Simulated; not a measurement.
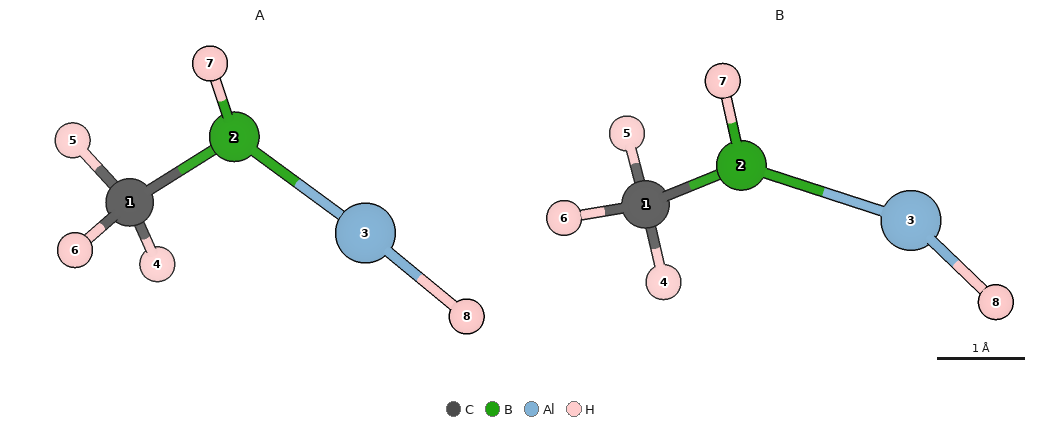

Two geometries of CH₅AlB (multiplicity 2), drawn at one scale. One is the start of a relaxation, the other its converged end. Style: ball-and-stick. Shown at a tilt.

All numbers below come from an electronic-structure code, UKS PBE0-D4/def2-TZVP. Settings: force threshold 0.005 eV/Å; at most 200 steps.

Question: Which geometry has the lower energy?

Answer: Structure B is the relaxed one. H6 moves most after the best rigid fit: 0.54 Å. Largest moves by element: H 0.54 Å, B 0.45 Å, Al 0.41 Å, C 0.05 Å. Some distances before and after: B2–Al3 1.981 → 2.061 Å, C1–B2 1.613 → 1.566 Å, Al3–H8 1.632 → 1.597 Å, B2–H7 1.190 → 1.207 Å. Among the angles between lasting bonds that change: B2–Al3–H8 175.5° → 142.9°, C1–B2–Al3 117.3° → 128.5°, B2–C1–H6 111.7° → 108.8°. The energy falls by 7.62 kcal/mol in 17 accepted moves (18 points after the start). The largest force component goes from 1.1 to 0.0039 eV/Å. The line search rejected the trial step at point 9 of the run, counted from 0. Cost: 25 s on 2 threads of AMD EPYC 9R45 96-Core, with other jobs on the host.
